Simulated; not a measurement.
**I: density, localisation and related maps**

The calculation's input:

```
crystal:
  lattice:
    - [-2.077410125, 2.077410125, 2.077410125]
    - [2.077410125, -2.077410125, 2.077410125]
    - [2.077410125, 2.077410125, -2.077410125]
  atoms:
    - { symbol: I, position: [0.0, 0.0, 0.0] }
kpoints:
  mp_grid: { grid: [14, 14, 14] }
  band_path:
    path:
      - [0.0, 0.0, 0.0]
      - [0.5, -0.5, 0.5]
      - [0.0, 0.0, 0.5]
      - [0.0, 0.0, 0.0]
      - [0.25, 0.25, 0.25]
      - [0.5, -0.5, 0.5]
      - [0.25, 0.25, 0.25]
      - [0.0, 0.0, 0.5]
    npoints: 5
scf:
  occupations: { method: fermi_dirac, width: 0.03 }
hamiltonian:
  xc: pbe
  pseudopotentials: { kind: paw_fr }
output:
  forces: true
  stress: true
  eigenvalues: true
  efg: { contact_densities: true }
  write_density: true
  write_potential: true
  elf: true
  volumetric_format: npy
magnetization:
  noncollinear: true
  spin_orbit: true
```

Launched as:

```sh
dft run input.yaml --threads 1 --pin off --max-ram 2048MiB --backend cpu --events-out ev --progress --plain --runs-dir out
```

Below, planes, directions and counts refer to the conventional cell (a = 4.15 Å, b = 4.15 Å, c = 4.15 Å, α = 90.00°, β = 90.00°, γ = 90.00°).

Space group Im-3m.

These are results of DFT, PBE, PAW with the program's default frozen-core files, fully relativistic files with spin-orbit coupling, not measurements.

Core electrons are frozen (PAW), and the valence fields are smoothed inside the atomic spheres.

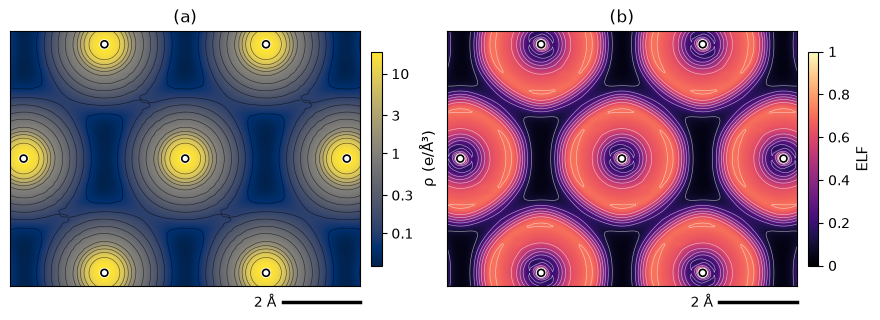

Figure 1. (a) valence electron density; (b) electron localisation function on the (101̄) plane of the conventional cell. Circles mark the nuclei in the plane (I).

### What do the fields say about this system?

- Atoms in the plane: I.
- I–I (3.60 Å): ρ at the midpoint is about 0.12 e/Å³; the ELF is about 0.20 at the midpoint.
- Between the atoms the lowest density in this plane is 0.04 e/Å³.

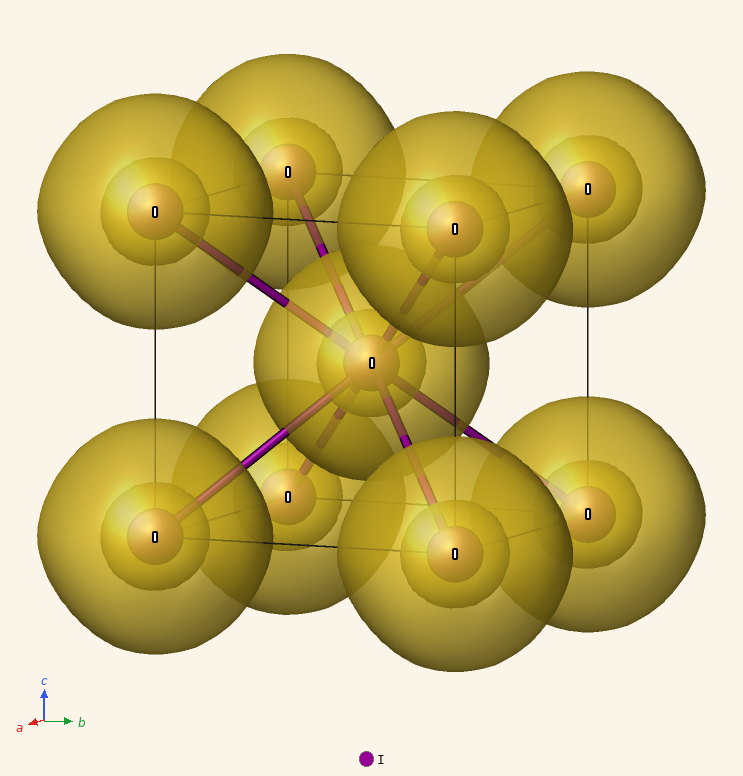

Figure 2. Isosurface of the ELF at 0.55 (yellow), seen slightly off an axis. Only the valence region is drawn (cores and ρ < 0.01 e/Å³ removed). Sticks mark near contacts.

### Identify the bonds, lone pairs and shells in this picture.

The surface consists of two regions wrapped around I (the valence shell of each), counted in one cell of 2 atoms. Regions shared between cells count once.

### Does the calculation make it a metal, or give it a gap?

It is gapless in this calculation (a metal or semimetal).

Timing: the run behind this needed 12 s (wall time) on one thread of AMD EPYC 9R14 (Zen 4), with a peak memory of 0.61 GiB. The host was shared, and the program was a development build.
